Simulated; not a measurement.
# Neighbours in MgSnO₃, shell by shell

MgSnO₃, trigonal, space group R3̄c (No. 167), a = 5.372 Å and c = 13.819 Å. Cell and atoms were relaxed with PBEsol.

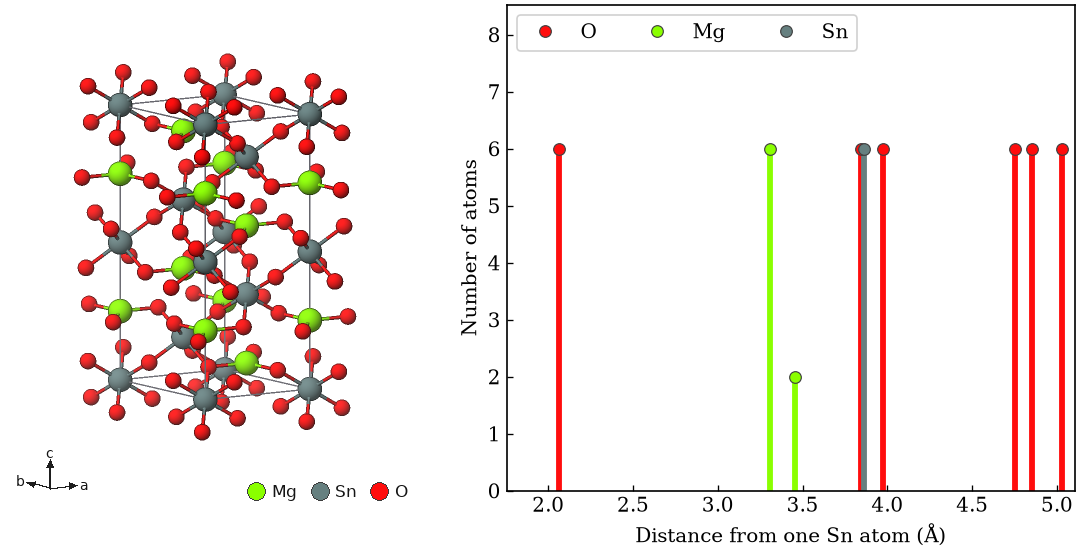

Counting outward from one Sn, the atoms come in shells: 6 O at 2.06 Å, 6 Mg at 3.31 Å, 2 Mg at 3.45 Å and 6 O at 3.85 Å. A pair distribution function has its peaks at these distances, each broadened by the atoms' motion. The nearest other Sn atoms lie 3.86 Å away, 1.87 times as far as the first shell.

```
distance (Å)  element  atoms
       2.064        O      6
       3.309       Mg      6
       3.455       Mg      2
       3.846        O      6
       3.863       Sn      6
       3.972        O      6
       4.753        O      6
       4.856        O      6
       5.032        O      6
```

This arrangement was built for the calculation; it isn't taken from a measured crystal.

Measured cost: 20 s on 8 threads of Arm Neoverse V2, shared host (cell relaxation, PBEsol, MgSnO3, 10 atoms, k-mesh 6×6×6, cutoff 420 eV).
